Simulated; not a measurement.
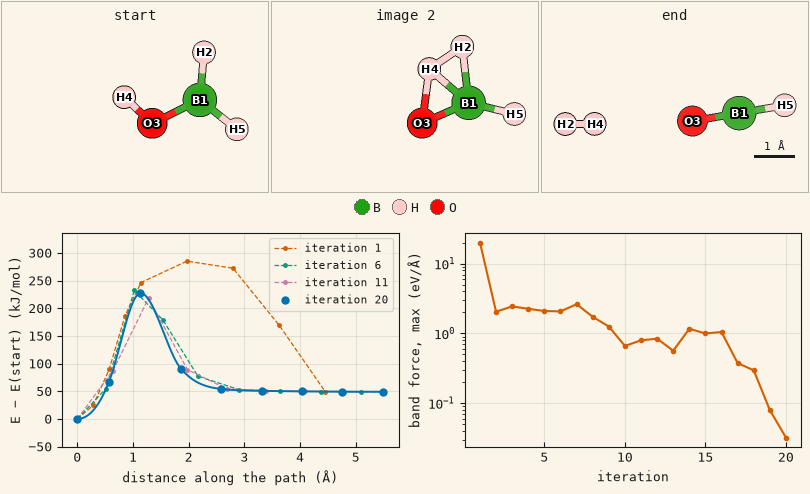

NEB run on BH₃O. Images are numbered from 0 (start) to 8 (end). The plot follows the band through its iterations. Style: ball-and-stick. Shown at a tilt.

All numbers below come from an electronic-structure code, UKS PBE-D4/6-31G*. Settings: 7 movable images; climbing image; force threshold 0.05 eV/Å; iteration limit 60; starting path through a guess of the saddle point.

Did the band converge, and can the barrier be trusted?

Answer. The result is final at these settings. The band converged in 20 iterations. The largest component of the band force went from 20 to 0.032 eV/Å. The climbing image converged on the top of the path. Its vibrational analysis gives one imaginary mode (1677i cm⁻¹), as a transition state must have. The first iteration put the highest image at 285.2 kJ/mol. The energy climbs by 227.5 kJ/mol to image 2 and then falls by 178.4 kJ/mol, so the end point sits at +49.0 kJ/mol.

The run took roughly 3 core-minutes on a shared host.
